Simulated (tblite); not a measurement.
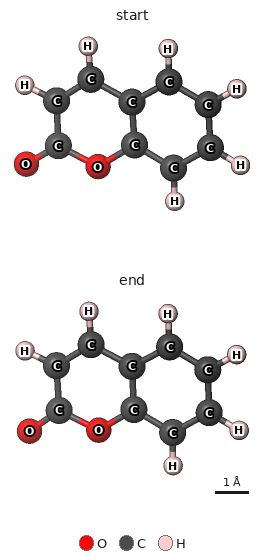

The structure of C$_{9}$H$_{6}$O$_{2}$ before (top) and after (bottom) a relaxation, at one scale.

Style: ball-and-stick. Shown at a tilt.

Computed with tblite 0.8.0, GFN2-xTB geometry optimisation, gas phase. 

### Describe what moved and what it gained.

The largest move after the best rigid fit is that of an O atom, 0.11 Å. Largest moves by element: O 0.11 Å, H 0.05 Å, C 0.04 Å. Some distances before and after: C–O 1.408 → 1.351 Å, C–C 1.403 → 1.376 Å, C–C 1.456 → 1.434 Å, C–O 1.392 → 1.369 Å. Bond angles that change, for instance: O–C–C 121.7° → 125.1°, O–C–O 121.6° → 118.2°, C–C–H 121.4° → 118.8°. The energy falls by 0.158 eV in 22 geometry steps. The run took 0.17 s on 2 threads of Intel(R) Xeon(R) Platinum 8488C (shared host).
